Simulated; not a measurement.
# Calculations on SiN2H5

### Relaxation

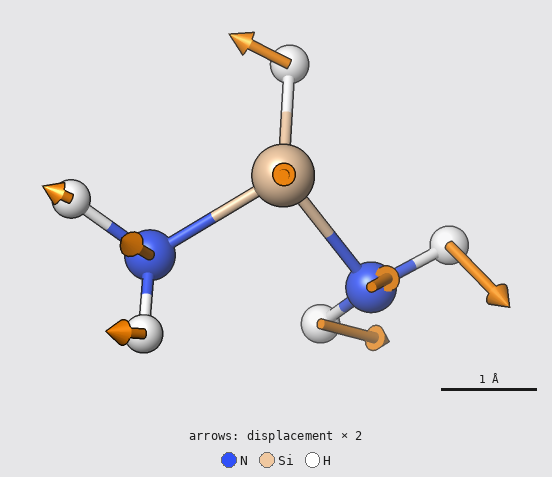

This is a relaxation of SiN2H5 (multiplicity 2). The starting structure is drawn; orange arrows show the displacements, 2 times their true length. The two geometries are superimposed by the best rigid fit.

The picture is a ball-and-stick view, seen at a tilt.

The run was meant to prepare an end point of a later path (torsion) calculation, from a guessed geometry; whether the relaxed structure still is that end point isn't judged here.

Computed with UKS B3LYP/def2-SVP. Settings: collinear spin; force threshold 0.015 eV/Å; at most 40 steps.

What happened in the run?

The atom that moves furthest after the best rigid fit is an H atom (0.56 Å). By element the largest moves are H 0.56 Å, N 0.34 Å, Si 0.16 Å. Among the contacts that change: N–Si 1.639 → 1.732 Å, H–N 1.074 → 1.016 Å, N–Si 1.684 → 1.742 Å, H–N 0.962 → 1.017 Å. Among the angles between lasting bonds that change: Si–N–H 105.7° → 122.5°, N–Si–N 90.8° → 105.8°, Si–N–H 109.6° → 122.4°. The energy falls by 121.3 kJ/mol in 7 accepted moves (10 points after the start). The largest force component goes from 4.8 to 0.014 eV/Å. The line search rejected the trial steps at points 5, 6, 9 of the run, counted from 0. The run took 36 s on 1 thread of Arm Neoverse V1 (shared host), peak memory 0.16 GiB.

### Relaxation

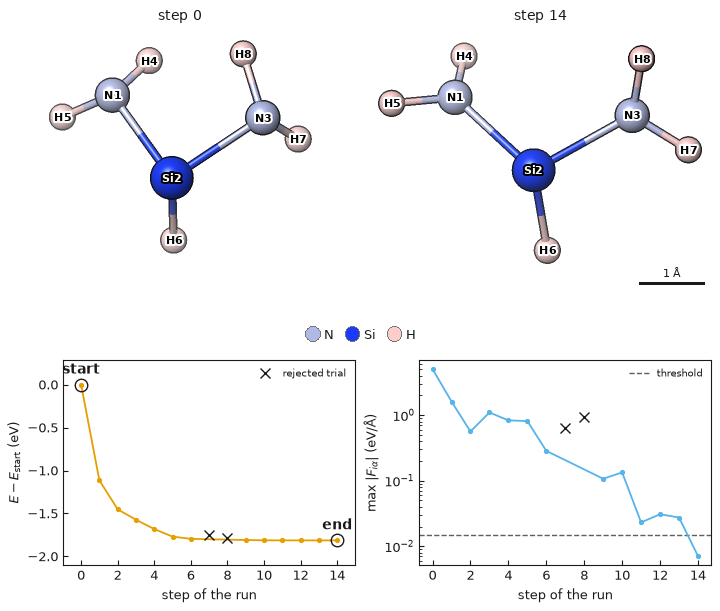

First and last geometry of a relaxation of SiN$_{2}$H$_{5}$ (multiplicity 2), with the history of the run. Style: ball-and-stick. Shown face on.

The run was meant to prepare an end point of a later path (torsion) calculation, from a guessed geometry; whether the relaxed structure still is that end point isn't judged here.

Computed with UKS B3LYP/def2-SVP.

Input
```yaml
crystal:
  periodic: [false, false, false]
  atoms:
    - { symbol: "N", position_ang: [-0.7911, 0.4653, -0.9103] }
    - { symbol: Si, position_ang: [0.6647, 0.5567, -0.1631] }
    - { symbol: "N", position_ang: [0.4645, -0.9918, 0.4685] }
    - { symbol: H, position_ang: [-1.3267, -0.12, -0.3662] }
    - { symbol: H, position_ang: [-1.2922, 1.4065, -0.8348] }
    - { symbol: H, position_ang: [0.5126, 1.4955, 0.9715] }
    - { symbol: H, position_ang: [0.32792, -0.92791, 1.46219] }
    - { symbol: H, position_ang: [-0.4833, -1.35466, 0.11636] }
magnetization:
  spin_polarized: true
  initial_magnetization: 1
basis:
  gaussian: { orbitals: def2-SVP }
hamiltonian:
  xc: b3lyp
relax:
  f_tol: 0.015
  max_steps: 40
output:
  orbitals: {}
```

Run as
```bash
dft run input.yaml --threads 1 --pin off --max-ram 2048MiB --backend cpu --events-out ev --progress --plain --runs-dir out
```

> Read the history and describe the run.

It converged. The energy falls by 1.814 eV in 12 accepted moves (14 points after the start). Largest force component: 5 eV/Å at the start, 0.0071 eV/Å at the end. The line search rejected the trial steps at points 7, 8 of the run, counted from 0. The atom that moves furthest after the best rigid fit is H4 (0.89 Å). Largest moves by element: H 0.89 Å, N 0.43 Å, Si 0.32 Å. Among the contacts that change: N1–Si2 1.639 → 1.732 Å, Si2–N3 1.684 → 1.742 Å, N3–H8 1.074 → 1.017 Å, N1–H5 1.069 → 1.013 Å. Bond angles that change, for instance: Si2–N1–H4 105.7° → 122.6°, N1–Si2–N3 90.8° → 105.7°, Si2–N1–H5 109.6° → 122.5°. The run took 49 s on 1 thread of Arm Neoverse V1, with other jobs on the host, peak memory 0.16 GiB.

```
step  E − E(0), eV  largest force component, eV/Å      note
   0        0.0000                         5.0467          
   1       -1.1146                         1.6153          
   2       -1.4514                         0.5640          
   3       -1.5728                         1.1004          
   4       -1.6812                         0.8335          
   5       -1.7695                         0.8129          
   6       -1.7950                         0.2852          
   7       -1.7538                         0.6326  rejected
   8       -1.7852                         0.9428  rejected
   9       -1.8092                         0.1073          
  10       -1.8122                         0.1338          
  11       -1.8132                         0.0232          
  12       -1.8134                         0.0308          
  13       -1.8135                         0.0275          
  14       -1.8135                         0.0071
```

### Path

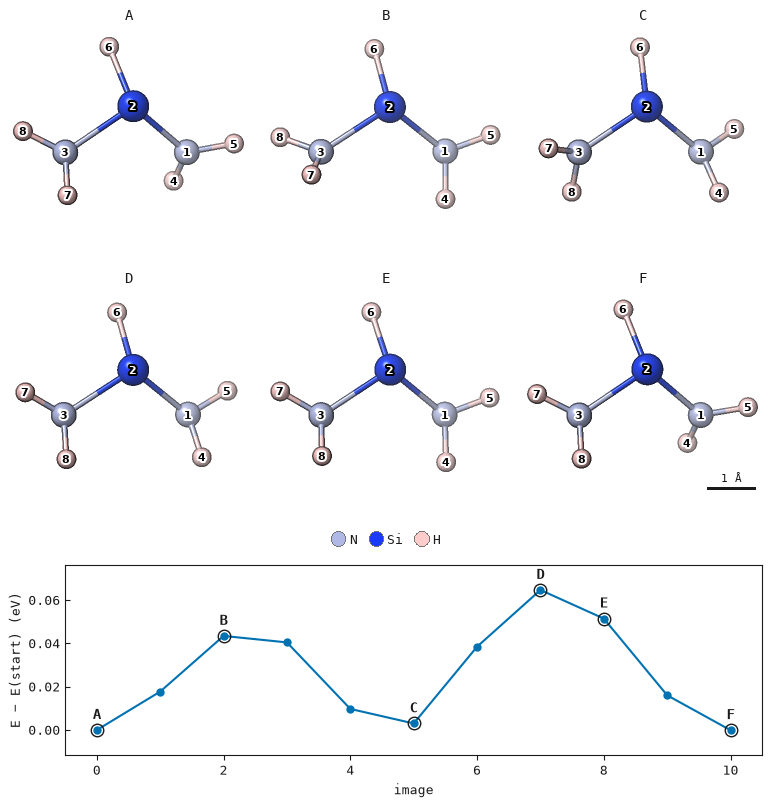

A search for the minimum-energy path of SiN2H5 (multiplicity 2) by the nudged elastic band. Images are numbered from 0 (start) to 10 (end). Frames A to F are images 0, 2, 5, 7, 8, 10. Style: ball-and-stick. Shown at a tilt.

All numbers below come from UKS B3LYP/def2-SVP.

Input
```yaml
crystal:
  periodic: [false, false, false]
  atoms:
    - { symbol: "N", position_ang: [-1.03723, 0.6407, -0.769275] }
    - { symbol: Si, position_ang: [0.541188, 0.589985, -0.057861] }
    - { symbol: "N", position_ang: [0.78476, -1.062777, 0.435317] }
    - { symbol: H, position_ang: [-1.821234, 0.110094, -0.397515] }
    - { symbol: H, position_ang: [-1.327839, 1.382729, -1.395461] }
    - { symbol: H, position_ang: [0.745393, 1.368703, 1.223885] }
    - { symbol: H, position_ang: [0.738057, -1.811284, -0.250908] }
    - { symbol: H, position_ang: [1.468905, -1.27535, 1.156118] }
magnetization:
  spin_polarized: true
  initial_magnetization: 1
basis:
  gaussian: { orbitals: def2-SVP }
hamiltonian:
  xc: b3lyp
neb:
  order_check: false
  images: 9
  f_tol: 0.05
  max_iterations: 60
  initial_path: idpp
  final_atoms:
    - { symbol: "N", position_ang: [-1.03852628, 0.64139975, -0.76465637] }
    - { symbol: Si, position_ang: [0.54092329, 0.5908548, -0.05642626] }
    - { symbol: "N", position_ang: [0.78469322, -1.06227655, 0.43637937] }
    - { symbol: H, position_ang: [-1.82531776, 0.11770803, -0.38894312] }
    - { symbol: H, position_ang: [-1.32552979, 1.37301752, -1.40389598] }
    - { symbol: H, position_ang: [0.74866213, 1.36830467, 1.22569849] }
    - { symbol: H, position_ang: [1.4801747, -1.27616819, 1.14621216] }
    - { symbol: H, position_ang: [0.72692048, -1.81004002, -0.25006829] }
```

Launched with:
```bash
dft run input.yaml --threads 1 --pin off --max-ram 2048MiB --backend cpu --events-out ev --progress --plain --runs-dir out
```

Q: What happens along the path, and what is the barrier?

A: The path has more than one stage, and so few images may leave a stage unresolved. No bond forms or breaks between the ends. Bond angles that change up to the highest image, for instance: N1–Si2–H6 117.1° → 106.9°, Si2–N1–H5 122.4° → 115.7°. The barrier is about 0.065 eV in both directions, with image 7 at the top; the ends have the same energy. The profile has 2 maxima (images 2, 7) with a dip at image 5 (0.003 eV), so the process runs in steps. The band converged in 15 iterations. The largest component of the band force went from 0.65 to 0.042 eV/Å. The climbing image converged on the top of the path. Its vibrational analysis gives one imaginary mode (201i cm⁻¹), as a transition state must have.
